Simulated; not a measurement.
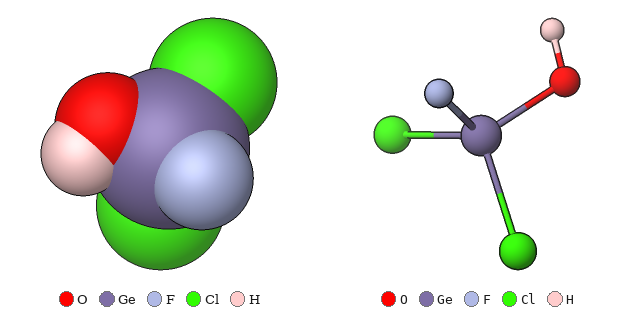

Two views of one molecule.

Count the atoms of each element.

Cl₂FGeHO, 6 atoms: 2 chlorine, 1 fluorine, 1 germanium, 1 hydrogen and 1 oxygen.

How many atoms are distinct by symmetry?

6: 1 O, 1 Ge, 1 F, 1 Cl, 1 Cl, 1 H.

Give the symmetry (Schoenflies symbol).

C1.

More results for the same structure follow; atom numbers are the same in all pictures, views and colours differ. Computed geometry: PBE0-D4/def2-TZVP optimisation.

**Charges**

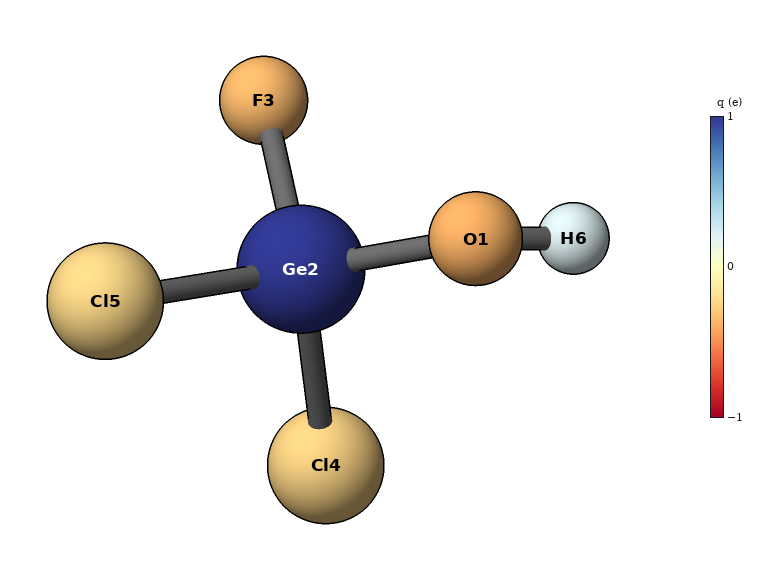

Atoms are coloured by their Mulliken charges. Method: RKS B3LYP-D4/def2-TZVPP.

Which atom carries the highest charge (most positive or least negative)?

Ge2 (0.98 e).

And the lowest?

O1 (−0.37 e).

List the Mulliken charges.

| atom | value (e) |
| --- | --- |
| O1 | −0.37 |
| Ge2 | 0.98 |
| F3 | −0.34 |
| Cl4 | −0.24 |
| Cl5 | −0.22 |
| H6 | 0.19 |

**Levels of theory compared**

Program: an electronic-structure code.

Tabulate dipole (D), HOMO energy (eV) at these levels: B3LYP-D4/def2-TZVPP; PBE-D4/def2-TZVPP; r2SCAN-D4/def2-TZVPP; ωB97M-V/def2-TZVPP.

```json
{"level": "B3LYP-D4/def2-TZVPP", "dipole (D)": "1.56", "HOMO energy (eV)": "−9.49"}
{"level": "PBE-D4/def2-TZVPP", "dipole (D)": "1.52", "HOMO energy (eV)": "−8.24"}
{"level": "r2SCAN-D4/def2-TZVPP", "dipole (D)": "1.57", "HOMO energy (eV)": "−8.67"}
{"level": "ωB97M-V/def2-TZVPP", "dipole (D)": "1.56", "HOMO energy (eV)": "−12.07"}
```

**Vibrations**

Harmonic vibrations computed with RKS PBE0-D4/def2-TZVP at a stationary point of the same level.

List the wavenumbers.

12 modes: 94, 145, 188, 198, 234, 251, 435, 478, 729, 769, 937, 3875 cm⁻¹.

Mulliken values depend strongly on the basis set and can even reverse the polarity of a bond.

Wall times with 6 atoms in the input: PBE-D4/def2-TZVPP single point, 0.9 s; r2SCAN-D4/def2-TZVPP single point, 1.6 s; B3LYP-D4/def2-TZVPP single point, 1.9 s; wB97M-V/def2-TZVPP single point, 3.7 s; PBE0-D4/def2-TZVP relaxation, 12 s; PBE0-D4/def2-TZVP vibrational analysis, 42 s. They ran on 4 threads of AMD EPYC 9R45. Launch command: `dft run in.yaml --threads 4 --pin off --events-out ev --progress --plain --max-ram 10444MiB`. Each time covers all that its run computed. The hosts were shared, so the times are rough. The program was a development build.
